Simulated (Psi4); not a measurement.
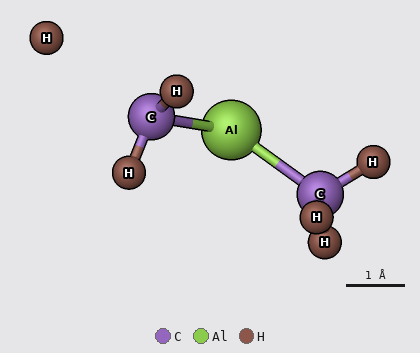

**Figure 1.** The input geometry (ball-and-stick view, seen at an oblique angle). Sticks mark near contacts. Bond lengths as drawn: Al–C 1.97 Å and C–H 1.09 to 1.10 Å.

**C2H6Al: single-point calculation (part 1 of 2)**

System: C2H6Al, multiplicity 2.
Method: M06-2X/def2-SVP, UKS (Psi4 1.11).

### Output
```
=> Loading Basis Set <=

    Name: DEF2-SVP
    Role: ORBITAL
    Keyword: BASIS

         ---------------------------------------------------------
                                   SCF
                              UHF Reference
                        1 Threads,   1525 MiB Core
         ---------------------------------------------------------

  ==> Geometry <==

    Molecular point group: c1
    Full point group: C1

    Geometry (in Angstrom), charge = 0, multiplicity = 2:

       Center              X                  Y                   Z               Mass
    ------------   -----------------  -----------------  -----------------  -----------------
         C           -1.176518030585     0.809766244476    -1.054350411241    12.000000000000
         AL           0.365181969415     0.384666244476     0.099049588759    26.981538530000
         C            0.511481969415    -1.432233755524     0.844949588759    12.000000000000
         H           -1.833618030585    -0.056333755524    -1.181850411241     1.007825032230
         H           -0.847718030585     1.140066244476    -2.044750411241     1.007825032230
         H           -1.767318030585     1.629166244476    -0.632550411241     1.007825032230
         H            0.549481969415    -2.159033755524     0.024549588759     1.007825032230
         H           -0.387618030585    -1.658733755524     1.430649588759     1.007825032230
         H            2.428591969415    -1.781819755524     2.245491588759     1.007825032230

  Running in c1 symmetry.

  Rotational constants: A =      0.76790  B =      0.16109  C =      0.14005 [cm^-1]
  Rotational constants: A =  23021.15843  B =   4829.25934  C =   4198.60871 [MHz]
  Nuclear repulsion =   86.047378464617992

  Charge       = 0
  Multiplicity = 2
  Electrons    = 31
  Nalpha       = 16
  Nbeta        = 15

  ==> Algorithm <==

  SCF Algorithm Type is DF.
  DIIS enabled.
  MOM disabled.
  Fractional occupation disabled.
  Guess Type is SAD.
  Energy threshold   = 1.00e-06
  Density threshold  = 1.00e-06
  Integral threshold = 1.00e-12

  ==> Primary Basis <==

  Basis Set: DEF2-SVP
    Blend: DEF2-SVP
    Number of shells: 38
    Number of basis functions: 76
    Number of Cartesian functions: 79
    Spherical Harmonics?: true
    Max angular momentum: 2

   => Loading Basis Set <=

    Name: (DEF2-SVP AUX)
    Role: JKFIT
    Keyword: DF_BASIS_SCF

  ==> Integral Setup <==

  DFHelper Memory: AOs need 0.018 GiB; user supplied 1.118 GiB.
  SCF_SUBTYPE=INCORE selected. In-core MEM_DF algorithm will be used.
  Using in-core AOs.

  ==> MemDFJK: Density-Fitted J/K Matrices <==

    J tasked:                   Yes
    K tasked:                   Yes
    wK tasked:                   No
    Memory [MiB]:              1144
    Algorithm:                 Core
    Schwarz Cutoff:           1E-12
    Mask sparsity (%):       3.4626
    Fitting Condition:        1E-10

   => Auxiliary Basis Set <=

  Basis Set: (DEF2-SVP AUX)
    Blend: DEF2-UNIVERSAL-JKFIT
    Number of shells: 124
    Number of basis functions: 386
    Number of Cartesian functions: 453
    Spherical Harmonics?: true
    Max angular momentum: 4

  Minimum eigenvalue in the overlap matrix is 1.4481775844E-02.
  Reciprocal condition number of the overlap matrix is 2.7277675469E-03.
    Using symmetric orthogonalization.

  ==> Pre-Iterations <==

  SCF Guess: Superposition of Atomic Densities via on-the-fly atomic UHF (no occupation information).

   -------------------------
    Irrep   Nso     Nmo
   -------------------------
     A         76      76
   -------------------------
    Total      76      76
   -------------------------

  ==> Iterations <==

                           Total Energy        Delta E     RMS |[F,P]|

   @DF-UHF iter SAD:  -319.66210621860751   -3.19662e+02   0.00000e+00
   @DF-UHF iter   1:  -320.51428872150296   -8.52183e-01   7.47103e-03 DIIS/ADIIS
   @DF-UHF iter   2:  -320.59718604252959   -8.28973e-02   6.26241e-03 DIIS/ADIIS
   @DF-UHF iter   3:  -320.74718077323104   -1.49995e-01   1.17475e-03 DIIS/ADIIS
   @DF-UHF iter   4:  -320.75694746672360   -9.76669e-03   5.82204e-04 DIIS/ADIIS
   @DF-UHF iter   5:  -320.76282843780962   -5.88097e-03   5.20828e-04 DIIS/ADIIS
   @DF-UHF iter   6:  -320.76546650845876   -2.63807e-03   5.74237e-04 DIIS/ADIIS
   @DF-UHF iter   7:  -320.75557892218433    9.88759e-03   2.59364e-04 DIIS/ADIIS
   @DF-UHF iter   8:  -320.75626902605120   -6.90104e-04   1.00119e-04 DIIS/ADIIS
   @DF-UHF iter   9:  -320.75663794352619   -3.68917e-04   5.69405e-05 DIIS
   @DF-UHF iter  10:  -320.75672491138772   -8.69679e-05   3.65845e-05 DIIS
   @DF-UHF iter  11:  -320.75676491016736   -3.99988e-05   2.48026e-05 DIIS
   @DF-UHF iter  12:  -320.75678657309544   -2.16629e-05   1.10068e-05 DIIS
   @DF-UHF iter  13:  -320.75679188082222   -5.30773e-06   4.23574e-06 DIIS
   @DF-UHF iter  14:  -320.75679254256767   -6.61745e-07   2.84481e-06 DIIS
   @DF-UHF iter  15:  -320.75679292285946   -3.80292e-07   2.06065e-06 DIIS
   @DF-UHF iter  16:  -320.75679309356087   -1.70701e-07   1.68530e-06 DIIS
   @DF-UHF iter  17:  -320.75679329386924   -2.00308e-07   1.29661e-06 DIIS
   @DF-UHF iter  18:  -320.75679344524434   -1.51375e-07   1.03019e-06 DIIS
   @DF-UHF iter  19:  -320.75679352375323   -7.85089e-08   8.09508e-07 DIIS
  Energy and wave function converged.

    Negative totally symmetric eigenvalue detected: -0.150926
    Wavefunction unstable!
    Lowest UHF->UHF stability eigenvalues:
       A -0.150926

    Rotating orbitals by 0.5 * pi / 2 radians along unstable eigenvector.
    Running SCF again with the rotated orbitals.
   @DF-UHF iter  20:  -320.71807723997847   -3.20718e+02   2.94907e-03 DIIS/ADIIS
   @DF-UHF iter  21:  -320.82206572846479   -1.03988e-01   1.20306e-03 DIIS/ADIIS
   @DF-UHF iter  22:  -320.83993692765318   -1.78712e-02   5.24293e-04 DIIS/ADIIS
   @DF-UHF iter  23:  -320.84349689413585   -3.55997e-03   2.59803e-04 DIIS/ADIIS
   @DF-UHF iter  24:  -320.84466815269582   -1.17126e-03   1.56612e-04 DIIS/ADIIS
   @DF-UHF iter  25:  -320.84527650424974   -6.08352e-04   8.63990e-05 DIIS
   @DF-UHF iter  26:  -320.84550637395284   -2.29870e-04   4.02562e-05 DIIS
   @DF-UHF iter  27:  -320.84555834009507   -5.19661e-05   1.53293e-05 DIIS
   @DF-UHF iter  28:  -320.84556487968803   -6.53959e-06   4.99769e-06 DIIS
   @DF-UHF iter  29:  -320.84556538711956   -5.07432e-07   1.60242e-06 DIIS
   @DF-UHF iter  30:  -320.84556542794286   -4.08233e-08   5.74859e-07 DIIS
    Wavefunction stable under totally symmetric rotations.
    Lowest totally symmetric eigenvalue: 0.077157
    Lowest UHF->UHF stability eigenvalues:
       A 0.077157

    Stability analysis over.

  ==> Post-Iterations <==

   @Spin Contamination Metric:   8.829593953E-01
   @S^2 Expected:                7.500000000E-01
   @S^2 Observed:                1.632959395E+00
   @S   Expected:                5.000000000E-01
   @S   Observed:                5.000000000E-01

    Orbital Energies [Eh]
    ---------------------

    Alpha Occupied:

       1A    -58.448547     2A    -11.211950     3A    -11.203558
       4A     -4.885203     5A     -3.203872     6A     -3.200674
       7A     -3.197063     8A     -0.913571     9A     -0.835744
      10A     -0.546015    11A     -0.543812    12A     -0.536574
      13A     -0.512148    14A     -0.474527    15A     -0.413615
      16A     -0.274302

    Alpha Virtual:

      17A      0.050289    18A      0.095683    19A      0.156124
      20A      0.176558    21A      0.244801    22A      0.258385
      23A      0.265306    24A      0.266487    25A      0.271900
      26A      0.309649    27A      0.497601    28A      0.508380
      29A      0.538083    30A      0.538365    31A      0.560323
      32A      0.591588    33A      0.625864    34A      0.679895
      35A      0.701978    36A      0.753469    37A      0.784445
      38A      0.808974    39A      0.854533    40A      0.887633
      41A      0.915401    42A      0.933805    43A      0.937348
      44A      0.944394    45A      0.946019    46A      1.012802
      47A      1.070794    48A      1.115144    49A      1.483353
      50A      1.491275    51A      1.546926    52A      1.596394
      53A      1.628646    54A      1.646366    55A      1.777750
      56A      1.816329    57A      1.916902    58A      1.960639
      59A      2.036229    60A      2.041579    61A      2.123684
      62A      2.233047    63A      2.255102    64A      2.267149
      65A      2.273005    66A      2.514531    67A      2.533557
      68A      2.572424    69A      2.723996    70A      2.752160
      71A      2.765977    72A      3.036411    73A      3.113634
      74A      3.285821    75A      3.289274    76A      3.295608

    Beta Occupied:

       1A    -58.444058     2A    -11.232407     3A    -11.201144
       4A     -4.877192     5A     -3.197637     6A     -3.193837
       7A     -3.189543     8A     -0.912634     9A     -0.899251
      10A     -0.554466    11A     -0.543094    12A     -0.539091
      13A     -0.491019    14A     -0.435518    15A     -0.378782

    Beta Virtual:

      16A      0.053960    17A      0.082959    18A      0.100358
      19A      0.159247    20A      0.187897    21A      0.249601
      22A      0.257367    23A      0.260696    24A      0.277427
      25A      0.299234    26A      0.305430    27A      0.504884
      28A      0.516363    29A      0.542507    30A      0.563369
      31A      0.600764    32A      0.632522    33A      0.661700
      34A      0.696474    35A      0.755593    36A      0.768930
      37A      0.783564    38A      0.808901    39A      0.829402
      40A      0.882482    41A      0.890558    42A      0.926120
      43A      0.938238    44A      0.939625    45A      0.955287
      46A      1.004942    47A      1.069725    48A      1.115304
      49A      1.485334    50A      1.493258    51A      1.524194
      52A      1.600182    53A      1.747873    54A      1.753390
      55A      1.816466    56A      1.836744    57A      1.920666
      58A      1.957344    59A      2.036463    60A      2.042185
      61A      2.123277    62A      2.218924    63A      2.231747
      64A      2.257487    65A      2.272923    66A      2.479846
      67A      2.494565    68A      2.572838    69A      2.706912
      70A      2.754637    71A      2.767545    72A      3.037809
      73A      3.101469    74A      3.276765    75A      3.290919
      76A      3.293006

    Final Occupation by Irrep:
              A
    DOCC [    15 ]
    SOCC [     1 ]
    NA   [    16 ]
    NB   [    15 ]

  @DF-UHF Final Energy:  -320.84556542794286

   => Energetics <=

    Nuclear Repulsion Energy =             86.0473784646179922
    One-Electron Energy =                -613.2950320327684040
    Two-Electron Energy =                 206.4020881402075815
    Total Energy =                       -320.8455654279428586

  UHF NO Occupations:
  HONO-2 :   14  A 1.9983494
  HONO-1 :   15  A 1.3533485
  HONO-0 :   16  A 1.0000000
  LUNO+0 :   17  A 0.6466515
  LUNO+1 :   18  A 0.0016506
  LUNO+2 :   19  A 0.0009713
  LUNO+3 :   20  A 0.0008075

Computation Completed

Properties will be evaluated at   0.000000,   0.000000,   0.000000 [a0]

Properties computed using the SCF density matrix

 Multipole Moments:

 ------------------------------------------------------------------------------------
     Multipole            Electronic (a.u.)      Nuclear  (a.u.)        Total (a.u.)
 ------------------------------------------------------------------------------------

 L = 1.  Multiply by 2.5417464519 to convert [e a0] to [Debye]
 Dipole X            :          1.7701689           -2.0806810           -0.3105121
 Dipole Y            :          3.1090445           -3.0629294            0.0461151
 Dipole Z            :          0.0186877           -0.2404124           -0.2217246
 Magnitude           :                                                    0.3843256

 ------------------------------------------------------------------------------------

	total time  =          4 seconds =       0.07 minutes

   => Loading Basis Set <=

    Name: DEF2-SVP
    Role: ORBITAL
    Keyword: BASIS

         ---------------------------------------------------------
                                   SCF
                              UKS Reference
                        1 Threads,   1525 MiB Core
         ---------------------------------------------------------

  ==> Geometry <==

    Molecular point group: c1
    Full point group: C1

    Geometry (in Angstrom), charge = 0, multiplicity = 2:
```

Run time: the Psi4 run behind this (9 atoms in its input) needed 32 s of wall time on one thread of AMD EPYC 7R43 (Zen 3). The host was shared with other jobs, which can slow a run.
